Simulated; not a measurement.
# SnPtSe3: from a guess to a relaxed structure, part 3 of 3

Aim: relax a trial structure of SnPtSe3 and see where it ends.

DFT PBE, scalar-relativistic, plane waves, PAW. The steps go on from the part before.

### Step 5. Spin check on a coarse mesh

input.yaml

```yaml
crystal:
  lattice:
    - [3.5272135759, -3.5495447349, 0.0]
    - [3.5272135759, 3.5495447349, 0.0]
    - [0.0, 0.0, 5.0096857119]
  atoms:
    - { symbol: Sn, position: [0.5, 0.5, 0.0] }
    - { symbol: Pt, position: [0.0, 0.0, 0.5], spin: 1.0 }
    - { symbol: Se, position: [0.0, 0.0, 0.0] }
    - { symbol: Se, position: [0.0, 0.5, 0.5] }
    - { symbol: Se, position: [0.5, 0.0, 0.5] }
basis:
  ecutwfc: 420
kpoints:
  mp_grid: { grid: [4, 4, 4] }
hamiltonian:
  xc: pbe
scf:
  occupations: { method: gaussian, width: 0.1 }
  lower_state_search: "off"
output:
  forces: true
  stress: true
  eigenvalues: true
  populations: true
magnetization:
  spin_polarized: true
```

The run is started by

```sh
dft run input.yaml --threads 1 --pin off --max-ram 2560MiB --backend cpu --events-out ev --progress --plain --runs-dir out
```

The log of the run, cut to the lines that bear on the results:

```text
[...]
SCF converged after 17 iterations
Magnetization: 0.4036 μB (40.2018 up, 39.7982 down)
Absolute magnetization: 0.4276 μB (∫|ρ↑−ρ↓|, with the PAW one-centre terms)
Spin contamination: 0.0008 ħ² per cell (⟨S²⟩ above its minimum at these occupations)
[...]
        0.000000       0.000743       0.000000
        0.000000       0.000000       0.020609
  P = ⅓ Tr σ = 0.0365 GPa (0.365 kbar)
--- Band table (eV; the first three rows and the last of 42) ---
[...]
--- Löwdin populations: 5 sites ---
  site symbol       q [e]    m [muB]
     0     Sn     13.5573    -0.0224
     1     Pt     17.5445     0.0567
     2     Se     16.2266     0.1251
     3     Se     16.2242     0.1217
     4     Se     16.2242     0.1217
  spilling = 0.002790 (of n_electrons = 80.000000)
```

Wall time 27 s (1 thread of Intel Xeon Platinum 8259CL at 2.50GHz (Skylake/Cascade Lake), shared host); peak memory 0.58 GiB.

By site:

```
atom  moment in the atom's sphere (μB)  Löwdin electrons
 Sn1                             -0.01             13.56
 Pt2                              0.06             17.54
 Se3                              0.07             16.23
 Se4                              0.07             16.22
 Se5                              0.07             16.22
```

The Löwdin counts miss 0.22 of the 80 electrons, which the atomic orbitals do not span, so they are no charges.

The same cell is solved with trial moments on Pt. The largest site moment that stays is 0.07 μB and the cell's total 0.40 μB. The workflow keeps spin only above 0.25 μB on a site, so the next run goes without spin, although a moment survived, so a magnetic state may lie a little lower.

### Step 6. Relaxation on the finer mesh

The end of the coarse run is made exact in the group found at a tolerance of 0.06 Å and reduced to its primitive cell.

input.yaml

```yaml
crystal:
  lattice:
    - [3.5272135759, -3.5495447349, 0.0]
    - [3.5272135759, 3.5495447349, 0.0]
    - [0.0, 0.0, 5.0096857119]
  atoms:
    - { symbol: Sn, position: [0.5, 0.5, 0.0] }
    - { symbol: Pt, position: [0.0, 0.0, 0.5] }
    - { symbol: Se, position: [0.0, 0.0, 0.0] }
    - { symbol: Se, position: [0.0, 0.5, 0.5] }
    - { symbol: Se, position: [0.5, 0.0, 0.5] }
basis:
  ecutwfc: 420
kpoints:
  mp_grid: { grid: [8, 8, 8] }
hamiltonian:
  xc: pbe
scf:
  occupations: { method: gaussian, width: 0.1 }
output:
  forces: true
  stress: true
  eigenvalues: true
relax:
  adjacent_minimum: "off"
  f_tol: 0.01
  max_steps: 80
  cell: { stress_tol: 0.05 }
```

The run is started by

```sh
dft run input.yaml --threads 1 --pin off --max-ram 2560MiB --backend cpu --events-out ev --progress --plain --runs-dir out
```

The log of the run:

```text
Warning: RAYON_NUM_THREADS=1 ignored (pool sized by the plan → 1); use --threads N
Engine: dft, x86_64-unknown-linux-gnu
Pseudopotentials: kind: paw
Pseudopotential: Sn, paw, valence charge 14, recommended cutoff 420 eV (normal), Sn.paw
Pseudopotential: Pt, paw, valence charge 18, recommended cutoff 420 eV (normal), Pt.paw
Pseudopotential: Se, paw, valence charge 16, recommended cutoff 420 eV (normal), Se.paw
Functional definition: PBE
  parameter kappa = 0.804
  parameter beta = 0.06672455060314922
  exchange = pbe_x(kappa = kappa, mu = beta*pi^2/3)
  correlation = pbe_c(beta = beta)
Crystal: 5 atoms, lattice volume = 125.443 Å³
Basis set: ecut = 420 eV, 2493 PW (Γ), exchange–correlation on 72×72×72 points (8 copies of the dense FFT grid, shifted against one another)
Bands: 48, of which v1, the nominal top of the filled ones, is band 40 counted from 1 (39 counted from 0)
Symmetry: 8 space group operations
Space group: Cmmm (ITA 65), of the structure as read, at distance tolerance 5.0e-5 Å
k-points: 105 of 512
Non-local potential: Sn, projectors of the file, l = 0: 2, l = 1: 2, l = 2: 2, l = 3: 2
Non-local potential: Pt, projectors of the file, l = 0: 3, l = 1: 2, l = 2: 2, l = 3: 1
Non-local potential: Se, projectors of the file, l = 0: 2, l = 1: 2, l = 2: 3, l = 3: 1
PAW form: soft (Blöchl's): semilocal exchange-correlation on the pseudo side does not see the compensation charge
PAW one-centre angular grid: Sn, 590 points (default); XC on 64 Gauss nodes
PAW one-centre angular grid: Pt, 590 points (default); XC on 64 Gauss nodes
PAW one-centre angular grid: Se, 590 points (default); XC on 64 Gauss nodes
Initial density: superposition of atomic densities (neutral atoms: chi_scale 0, normalization atom), corrected by the library's trained network
Initial wavefunctions: pseudopotential atomic-orbital guess
Functional: x = pbe(κ = 0.804, μ = 0.2195149727645171), c = pbe(β = 0.06672455060314922)
SCF iter   1: F=—  HF=-34953.620487 eV  |F-HF|=—  |Δ(HF+E_count)|=         —  Δρ=8.55e-3  dr2=8.27e-2  ethr=1.77e-3  ⟨swp⟩=7.0  Hψ=18759  notcnv=0  defer=5
preconditioner: auto → LDOS  [metal: Δε(μ)=0.027 eV  Ē_g=8.624 eV  σ=0.100 eV  W_gap=0.15  n_scr=32 (ndim 8)  ℏωp=18.8 eV  f_vac=0.011  D(μ)=4.50/eV (n_scr^D=32)  β→1.0]
SCF iter   2: F=—  HF=-34953.606955 eV  |F-HF|=—  |Δ(HF+E_count)|=   1.35e-2  Δρ=2.53e-3  dr2=9.07e-3  ethr=1.03e-4  ⟨swp⟩=2.0  Hψ=6927  notcnv=0  defer=106
preconditioner: auto → Kerker (q_TF=auto, 2.531 Å⁻¹)  [metal: Δε(μ)=0.003 eV  Ē_g=8.660 eV  σ=0.100 eV  W_gap=0.02  n_scr=32 (ndim 8)  ℏωp=18.8 eV  f_vac=0.009  D(μ)=5.04/eV (n_scr^D=32)  β→0.5]
SCF iter   3: F=—  HF=-34953.605655 eV  |F-HF|=—  |Δ(HF+E_count)|=   1.30e-3  Δρ=1.34e-3  dr2=2.81e-3  ethr=1.13e-5  ⟨swp⟩=2.2  Hψ=8702  notcnv=0  defer=106
SCF iter   4: F=—  HF=-34953.605239 eV  |F-HF|=—  |Δ(HF+E_count)|=   4.16e-4  Δρ=2.85e-4  dr2=1.21e-4  ethr=3.51e-6  ⟨swp⟩=2.0  Hψ=5707  notcnv=0  defer=106
SCF iter   5: F=—  HF=-34953.605255 eV  |F-HF|=—  |Δ(HF+E_count)|=   1.61e-5  Δρ=8.43e-5  dr2=1.83e-5  ethr=1.51e-7  ⟨swp⟩=2.0  Hψ=6356  notcnv=0  defer=106
SCF iter   6: F=—  HF=-34953.605222 eV  |F-HF|=—  |Δ(HF+E_count)|=   3.35e-5  Δρ=3.91e-5  dr2=3.36e-6  ethr=2.29e-8  ⟨swp⟩=2.2  Hψ=8490  notcnv=0  defer=106
SCF iter   7: F=—  HF=-34953.605222 eV  |F-HF|=—  |Δ(HF+E_count)|=   1.98e-9  Δρ=1.44e-5  dr2=3.64e-7  ethr=4.20e-9  ⟨swp⟩=2.7  Hψ=8089  notcnv=0  defer=106
SCF iter   8: F=-34953.605222 eV  HF=-34953.605222 eV  |F-HF|=1.98e-8  |Δ(HF+E_count)|=   5.53e-8  Δρ=3.75e-6  dr2=2.50e-8  ethr=1.25e-10  ⟨swp⟩=9.4  Hψ=21009  notcnv=0
SCF 1 converged in 8 iterations: F = -34953.605222 eV  dr2 = 2.50e-8
relax step   1: F+E_penalty+E_count = -34953.60522169 eV  Δ(F+E_penalty+E_count) = +0.000e0 eV  max|allowed force component| = 2.049e-29 eV/Å  Δτ_max = 0.0000 Å  P = +0.120 GPa  Ω = 125.443 Å³  (8 SCF iters, dr2 threshold 1.00e-7 eV, accepted)
[... from here on, the SCF cycles and remarks between the steps are left out ...]
relax step   2: F+E_penalty+E_count = -34953.60533599 eV  Δ(F+E_penalty+E_count) = -1.143e-4 eV  max|allowed force component| = 2.343e-29 eV/Å  Δτ_max = 0.0000 Å  P = -0.028 GPa  Ω = 125.712 Å³  energy of the carried Pulay correction = -3.493e-5 eV  (6 SCF iters, dr2 threshold 8.08e-8 eV, accepted)
relax step   3: F+E_penalty+E_count = -34953.60551269 eV  Δ(F+E_penalty+E_count) = -1.767e-4 eV  max|allowed force component| = 1.032e-29 eV/Å  Δτ_max = 0.0000 Å  P = -0.066 GPa  Ω = 125.781 Å³  energy of the carried Pulay correction = -4.403e-5 eV  (6 SCF iters, dr2 threshold 1.78e-8 eV, accepted)
relax step   4: F+E_penalty+E_count = -34953.60600627 eV  Δ(F+E_penalty+E_count) = -4.936e-4 eV  max|allowed force component| = 3.629e-30 eV/Å  Δτ_max = 0.0000 Å  P = -0.057 GPa  Ω = 125.763 Å³  energy of the carried Pulay correction = -4.201e-5 eV  (6 SCF iters, dr2 threshold 5.56e-8 eV, accepted)
relax step   5: F+E_penalty+E_count = -34953.60900026 eV  Δ(F+E_penalty+E_count) = -2.994e-3 eV  max|allowed force component| = 2.090e-29 eV/Å  Δτ_max = 0.0000 Å  P = +0.042 GPa  Ω = 125.587 Å³  energy of the carried Pulay correction = -2.008e-5 eV  (6 SCF iters, dr2 threshold 9.09e-8 eV, accepted)
relax step   6: F+E_penalty+E_count = -34953.61140900 eV  Δ(F+E_penalty+E_count) = -2.409e-3 eV  max|allowed force component| = 5.364e-30 eV/Å  Δτ_max = 0.0000 Å  P = -0.216 GPa  Ω = 126.061 Å³  energy of the carried Pulay correction = -8.201e-5 eV  (6 SCF iters, dr2 threshold 1.35e-7 eV, accepted)
relax step   7: F+E_penalty+E_count = -34953.64193455 eV  Δ(F+E_penalty+E_count) = -3.053e-2 eV  max|allowed force component| = 1.609e-28 eV/Å  Δτ_max = 0.0000 Å  P = -0.823 GPa  Ω = 127.228 Å³  energy of the carried Pulay correction = -2.358e-4 eV  (6 SCF iters, dr2 threshold 5.00e-7 eV, accepted)
relax step   8: F+E_penalty+E_count = -34953.74329954 eV  Δ(F+E_penalty+E_count) = -1.014e-1 eV  max|allowed force component| = 1.262e-30 eV/Å  Δτ_max = 0.0000 Å  P = -0.631 GPa  Ω = 126.618 Å³  energy of the carried Pulay correction = -1.617e-4 eV  (7 SCF iters, dr2 threshold 5.00e-7 eV, accepted)
relax step   9: F+E_penalty+E_count = -34953.85976721 eV  Δ(F+E_penalty+E_count) = -1.165e-1 eV  max|allowed force component| = 3.868e-29 eV/Å  Δτ_max = 0.0000 Å  P = -0.111 GPa  Ω = 125.225 Å³  energy of the carried Pulay correction = +1.418e-5 eV  (7 SCF iters, dr2 threshold 5.00e-7 eV, accepted)
relax step  10: F+E_penalty+E_count = -34953.89901575 eV  Δ(F+E_penalty+E_count) = -3.925e-2 eV  max|allowed force component| = 1.929e-29 eV/Å  Δτ_max = 0.0000 Å  P = +0.665 GPa  Ω = 123.416 Å³  energy of the carried Pulay correction = +2.469e-4 eV  (6 SCF iters, dr2 threshold 5.00e-7 eV, accepted)
relax step  11: F+E_penalty+E_count = -34953.90933573 eV  Δ(F+E_penalty+E_count) = -1.032e-2 eV  max|allowed force component| = 4.086e-29 eV/Å  Δτ_max = 0.0000 Å  P = -0.044 GPa  Ω = 124.751 Å³  energy of the carried Pulay correction = +7.285e-5 eV  (5 SCF iters, dr2 threshold 5.00e-7 eV, accepted)
relax step  12: F+E_penalty+E_count = -34953.90966220 eV  Δ(F+E_penalty+E_count) = -3.265e-4 eV  max|allowed force component| = 1.893e-30 eV/Å  Δτ_max = 0.0000 Å  P = +0.110 GPa  Ω = 124.765 Å³  energy of the carried Pulay correction = +7.092e-5 eV  (5 SCF iters, dr2 threshold 2.63e-7 eV, accepted)
relax step  13: F+E_penalty+E_count = -34953.91050149 eV  Δ(F+E_penalty+E_count) = -8.393e-4 eV  max|allowed force component| = 1.197e-28 eV/Å  Δτ_max = 0.0000 Å  P = -0.089 GPa  Ω = 124.958 Å³  energy of the carried Pulay correction = +4.577e-5 eV  (5 SCF iters, dr2 threshold 2.58e-7 eV, accepted)
relax step  14: F+E_penalty+E_count = -34953.91056796 eV  Δ(F+E_penalty+E_count) = -6.647e-5 eV  max|allowed force component| = 2.161e-29 eV/Å  Δτ_max = 0.0000 Å  P = -0.003 GPa  Ω = 124.816 Å³  energy of the carried Pulay correction = +6.435e-5 eV  (4 SCF iters, dr2 threshold 3.71e-8 eV, accepted)
relax step  15: F+E_penalty+E_count = -34953.93769734 eV  Δ(F+E_penalty+E_count) = -2.713e-2 eV  max|allowed force component| = 2.166e-29 eV/Å  Δτ_max = 0.0000 Å  P = +0.391 GPa  Ω = 124.816 Å³  stress off target by 1.07e0 GPa  SCF on the basis re-selected at this cell (its energy is not comparable with the rows above)  (7 SCF iters)
relax step  16: F+E_penalty+E_count = -34953.94354105 eV  Δ(F+E_penalty+E_count) = -5.844e-3 eV  max|allowed force component| = 1.988e-29 eV/Å  Δτ_max = 0.0000 Å  P = +0.104 GPa  Ω = 125.390 Å³  energy of the carried Pulay correction = -7.898e-5 eV  (5 SCF iters, dr2 threshold 5.00e-7 eV, accepted)
relax step  17: F+E_penalty+E_count = -34953.94433778 eV  Δ(F+E_penalty+E_count) = -7.967e-4 eV  max|allowed force component| = 1.381e-31 eV/Å  Δτ_max = 0.0000 Å  P = -0.010 GPa  Ω = 125.636 Å³  energy of the carried Pulay correction = -1.126e-4 eV  (4 SCF iters, dr2 threshold 3.09e-7 eV, accepted)
relax step  18: F+E_penalty+E_count = -34953.94443918 eV  Δ(F+E_penalty+E_count) = -1.014e-4 eV  max|allowed force component| = 7.889e-32 eV/Å  Δτ_max = 0.0000 Å  P = -0.010 GPa  Ω = 125.636 Å³  stress off target by 3.19e-2 GPa  SCF on the basis re-selected at this cell (its energy is not comparable with the rows above)  (7 SCF iters)
basis re-selected at this cell: Δ(F+E_penalty+E_count) = -1.014e-4 eV, ΔP = -0.000 GPa vs the last step (what re-selecting the basis moved, of the pressure what is left beyond the Pulay correction that the steps carried, after the strain that the cell walked since its last selection, with what the two solves' SCF thresholds leave and, on support functions, any second-order correction that the steps lacked; it is no measure of the basis error at this ecutwfc). This SCF's stress stands 3.19e-2 GPa from its target on what of the cell is left free (relax.cell.stress_tol is 5.00e-2 GPa) and its largest allowed force component is 7.89e-32 eV/Å (relax.f_tol is 1.00e-2 eV/Å): within both
SCF converged after 7 iterations
Free energy (F): -34953.944439 eV
Harris-Foulkes:  -34953.944439 eV  (|F-HF|=1.46e-11)
Internal energy: -34953.928909 eV  (E = F + TS)
E sigma→0 (E₀):  -34953.936674 eV
Entropy (-TS):   -0.015530 eV (-3.106 meV/atom)
Fermi energy:    9.499789 eV
--- Per-component energies (eV) ---
  E_band       = -1559.606406
  E_kinetic    = 1174.916443
  E_local      = -11080.417551  (includes V_loc(G=0)·N_el)
  E_nonlocal   = -1615.438126
  E_hartree    = 5319.261843
  E_xc         = -955.096397
  E_vxc        = -690.458046  (∫ρ·V_xc dr)
  E_paw        = -19323.713945  (= ΣΔE_a)
  E_vpaw       = 13.268704  (= ΣTr[D̂ρ^β])
  E_aug_tail   = -0.001568  (compensation charges beyond the density's cutoff)
  E_ewald      = -8473.439608
  E_smearing   = -0.015530  (= −TS)
  E_closure    = -0.000000  (closes the sum)
  Σ components = -34953.944439   (vs F -34953.944439, Δ=0.00e0)
--- Forces (eV/Å), atoms counted from 1 ---
  atom   1  Sn     0.00000000     0.00000000     0.00000000
  atom   2  Pt     0.00000000     0.00000000     0.00000000
  atom   3  Se     0.00000000     0.00000000     0.00000000
  atom   4  Se     0.00000000     0.00000000     0.00000000
  atom   5  Se    -0.00000000     0.00000000     0.00000000
  max |Σ_I F_I| component: 9.86e-32 eV/Å
--- Stress (GPa, compression-positive) ---
       -0.031920       0.000000       0.000000
        0.000000       0.014785       0.000000
        0.000000       0.000000      -0.012782
  P = ⅓ Tr σ = -0.0100 GPa (-0.100 kbar)
--- Band table (eV; the first three rows and the last of 105) ---
  k-point 0: bands = ["-88.5653", "-42.9565", "-42.7909", "-42.7541", "-38.4896", "-38.4768", "-38.4725", "-38.4628", "-38.3507", "-38.3441", "-38.2727", "-38.2716", "-38.2512", "-38.2471", "-38.0539", "-38.0463", "-37.9266", "-37.8928", "-37.8649", "-12.4435", "-12.4369", "-12.3595", "-12.3513", "-12.3382", "-4.8872", "-3.2128", "-2.2486", "3.5055", "4.0128", "4.9842", "5.0451", "6.0834", "6.5415", "6.7532", "6.7686", "7.5178", "7.5550", "7.9747", "8.4639", "8.6820", "8.9544", "10.0730", "11.6651", "11.9526", "12.4407", "14.1058", "15.0153", "15.9468"]
[... 3 lines left out ...]
--- Relaxed structure (16 steps of the walk, 16 accepted, 2 SCFs on fresh bases) ---
  F+E_penalty+E_count = -34953.94443918 eV   max|allowed force component| = 7.889e-32 eV/Å   (the final SCF, on the basis selected at the relaxed cell)
  cell:  # Å, volume = 125.6361 Å³
    - [2.8094956970554423, -4.328993733475396, 0.0]
    - [2.8094956970554423, 4.328993733475396, 0.0]
    - [0.0, 0.0, 5.1649839387136565]
  atoms:
    - { symbol: Sn, position: [0.5, 0.5, 0.0] }
    - { symbol: Pt, position: [-1.0292661435651192e-34, -8.058737007275107e-35, 0.5] }
    - { symbol: Se, position: [5.533393474450289e-35, 7.767317902826374e-35, 0.0] }
    - { symbol: Se, position: [0.0, 0.5, 0.5] }
    - { symbol: Se, position: [0.5, 0.0, 0.5] }
```

It took 9.7 min on 1 thread of Intel Xeon Platinum 8259CL at 2.50GHz (Skylake/Cascade Lake), shared host; peak memory 0.79 GiB.

Step by step:

| step | energy from step 1 (eV/cell) | largest force component (eV/Å) | pressure (GPa) | volume (Å³) |
| --- | --- | --- | --- | --- |
| 1 | 0.0000 | 0.0000 | 0.12 | 125.44 |
| 2 | -0.0001 | 0.0000 | -0.03 | 125.71 |
| 3 | -0.0003 | 0.0000 | -0.07 | 125.78 |
| 4 | -0.0008 | 0.0000 | -0.06 | 125.76 |
| 5 | -0.0038 | 0.0000 | 0.04 | 125.59 |
| 6 | -0.0062 | 0.0000 | -0.22 | 126.06 |
| 7 | -0.0367 | 0.0000 | -0.82 | 127.23 |
| 8 | -0.1381 | 0.0000 | -0.63 | 126.62 |
| 9 | -0.2545 | 0.0000 | -0.11 | 125.22 |
| 10 | -0.2938 | 0.0000 | 0.67 | 123.42 |
| 11 | -0.3041 | 0.0000 | -0.04 | 124.75 |
| 12 | -0.3044 | 0.0000 | 0.11 | 124.77 |
| 13 | -0.3053 | 0.0000 | -0.09 | 124.96 |
| 14 | -0.3053 | 0.0000 | 0.00 | 124.82 |
| 15 | -0.3325 | 0.0000 | 0.39 | 124.82 |
| 16 | -0.3383 | 0.0000 | 0.10 | 125.39 |
| 17 | -0.3391 | 0.0000 | -0.01 | 125.64 |
| 18 | -0.3392 | 0.0000 | -0.01 | 125.64 |

Step 1 is the start. Steps 15, 18 each repeat the geometry before them on a plane-wave basis chosen anew, so the energy can jump there without any move.

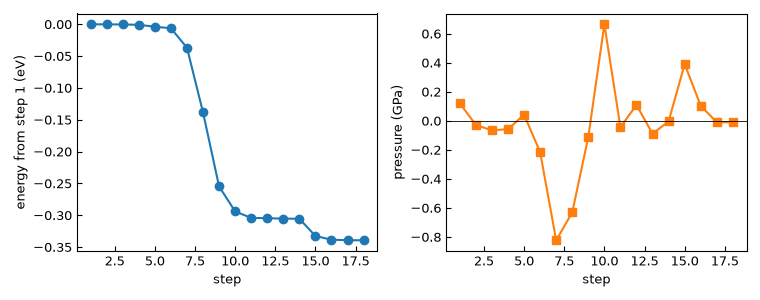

Energy and pressure along the relaxation.

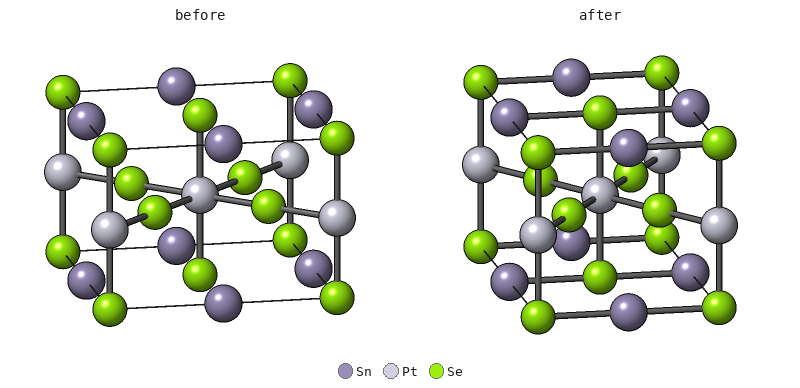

Before and after, at one scale.

Lengths and angles in the start's conventional setting:

|  | before | after | change |
| --- | --- | --- | --- |
| a (Å) | 7.054 | 5.619 | -20.3 % |
| b (Å) | 7.099 | 8.658 | +22.0 % |
| c (Å) | 5.010 | 5.165 | +3.1 % |
| volume (Å³/atom) | 25.09 | 25.13 | +0.2 % |
| shortest distance (Å) | 2.502 | 2.580 | +3.1 % |
| space group (0.01 Å) | Cmmm | Cmmm | same |

Forces and stress were held to the start's 8 operations: a distortion of lower symmetry was not tested.

### Step 7. What came out

The summary covers parts 1 to 3. Changes of volume or cell count from the first structure of part 1.

| quantity | value |
| --- | --- |
| symmetry at the end (tolerance 0.05 Å) | space group Cmmm (No. 65) |
| conventional cell | a = 5.619 Å, b = 8.658 Å, c = 5.165 Å, α = 90.00°, β = 90.00°, γ = 90.00° |
| volume | 25.13 Å³/atom |
| energy over the elements, grey Sn | +0.11 eV/atom |
| gap on the mesh | none (metal) |

The space group Cmmm (No. 65) is kept, and the volume per atom grows by 18.9 % from the first guess. The formation energy is positive, so the separate elements lie lower. No finished test with a distortion of lower symmetry is shown, so the end may be a saddle point. Spin-orbit coupling is left out for Pt. Other magnetic orders were not searched.
